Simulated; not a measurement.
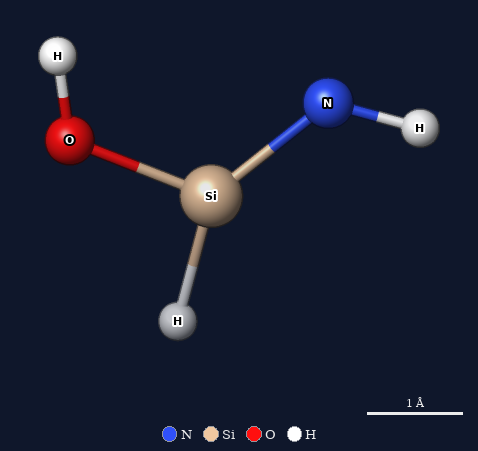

This is the input geometry for a relaxation of SiNH3O. The picture is a ball-and-stick view, seen at a tilt.

Computed with an electronic-structure code, RKS PBE0-D4/def2-TZVP.

Input file:
```yaml
crystal:
  periodic: [false, false, false]
  atoms:
    - {symbol: N, position_ang: [-1.244170, -0.543230, -0.237730]}
    - {symbol: Si, position_ang: [0.197600, 0.172540, -0.343110]}
    - {symbol: O, position_ang: [1.065930, 0.279780, 1.014550]}
    - {symbol: H, position_ang: [-1.866810, -0.663550, -1.020660]}
    - {symbol: H, position_ang: [1.122920, 0.823250, -1.245810]}
    - {symbol: H, position_ang: [0.724520, -0.068780, 1.832770]}
basis:
  gaussian: {orbitals: def2-TZVP}
hamiltonian: {xc: pbe0, dispersion: d4}
relax: {f_tol: 0.005, max_steps: 200}
```

Question: Predict the outcome.

Answer: Over 6 geometry steps the energy falls by 0.104 eV. Largest force component: 1.4 eV/Å at the start, 0.0016 eV/Å at the end. The largest move after the best rigid fit is that of H5, 0.14 Å. By element the largest moves are H 0.14 Å, Si 0.06 Å, O 0.06 Å, N 0.04 Å. Some distances before and after: N1–Si2 1.613 → 1.580 Å, Si2–H5 1.447 → 1.478 Å, O3–H6 0.953 → 0.962 Å, Si2–O3 1.615 → 1.621 Å. Among the angles between lasting bonds that change: N1–Si2–H5 144.3° → 134.1°, O3–Si2–H5 98.7° → 104.8°, Si2–O3–H6 120.3° → 115.1°. The run took roughly 26 core-seconds on a shared host.

The structure at the end:

```xyz
6

N    -1.2147   -0.5254   -0.2534
Si    0.2069    0.1632   -0.2805
O     1.1018    0.2864    1.0656
H    -1.8196   -0.6339   -1.0520
H     1.0238    0.7959   -1.3372
H     0.7018   -0.0862    1.8574
```

After the run, drawn alike:

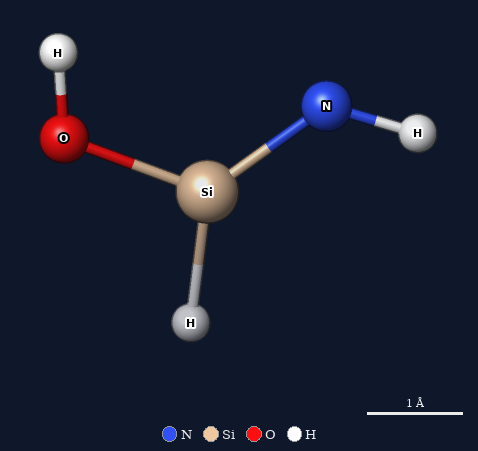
